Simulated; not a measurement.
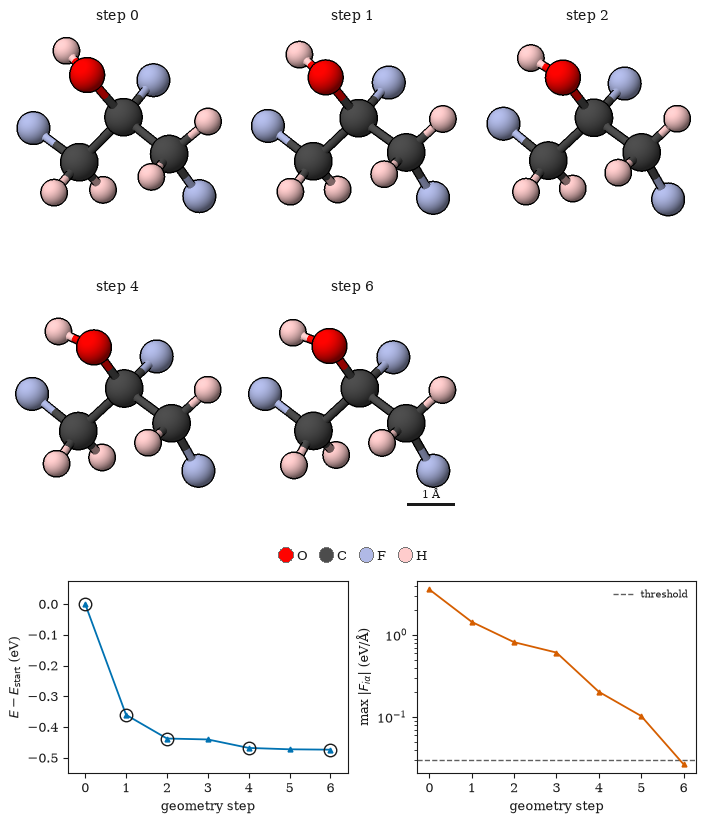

Frames of a relaxation of C$_{3}$H$_{5}$F$_{3}$O (coarse preliminary run), marked on the history of the run. The picture is a ball-and-stick view, seen at a tilt.

The start comes from a force field.

All numbers below come from an electronic-structure code, RKS PBE-D4/def2-SVP.

The input:
```yaml
crystal:
  periodic: [false, false, false]
  atoms:
    - {symbol: O, position_ang: [-0.045000, -1.674600, 0.389000]}
    - {symbol: C, position_ang: [-0.212600, -0.332400, -0.190300]}
    - {symbol: F, position_ang: [-0.785800, -0.515500, -1.433700]}
    - {symbol: C, position_ang: [-1.063900, 0.541800, 0.650000]}
    - {symbol: F, position_ang: [-1.138200, 1.805500, 0.177200]}
    - {symbol: C, position_ang: [1.164800, 0.327500, -0.340000]}
    - {symbol: F, position_ang: [2.002300, -0.534700, -1.036600]}
    - {symbol: H, position_ang: [0.377800, -2.129300, -0.334800]}
    - {symbol: H, position_ang: [-0.825300, 0.562700, 1.745800]}
    - {symbol: H, position_ang: [-2.162400, 0.156700, 0.630400]}
    - {symbol: H, position_ang: [1.105700, 1.252900, -0.872300]}
    - {symbol: H, position_ang: [1.659600, 0.484300, 0.649400]}
basis:
  gaussian: {orbitals: def2-SVP}
hamiltonian: {xc: pbe, dispersion: d4}
relax: {f_tol: 0.03, max_steps: 200}
```

Run as
```bash
dft run in.yaml --threads 4 --pin off --events-out ev --progress --plain --max-ram 11315MiB
```

### What happens along the run?

Over 6 geometry steps the energy falls by 0.474 eV. The largest force component goes from 3.6 to 0.027 eV/Å. The largest move after the best rigid fit is that of H8, 0.31 Å. Largest moves by element: H 0.31 Å, F 0.20 Å, O 0.18 Å, C 0.09 Å. Among the contacts that change: O1–C2 1.471 → 1.377 Å, C4–H10 1.164 → 1.111 Å, C2–C4 1.482 → 1.525 Å, C6–H11 1.069 → 1.108 Å. Bond angles that change, for instance: C2–C4–H9 116.3° → 109.5°, H9–C4–H10 102.9° → 109.4°, F5–C4–H10 104.6° → 110.0°. Among other motions, groups turn about O1–C2 by about 30°. From step 0 to 1: H8 moves most (0.11 Å), energy −0.360 eV. From step 1 to 2: H8 moves most (0.11 Å), energy −0.077 eV. From step 2 to 4: H8 moves most (0.08 Å), energy −0.031 eV. From step 4 to 6: F7 moves most (0.09 Å), energy −0.006 eV.

A run of the calculation behind this (12 atoms in its input) took 9.5 s of wall time on 4 threads of Arm Neoverse V2. The host was shared, and the program was a development build.
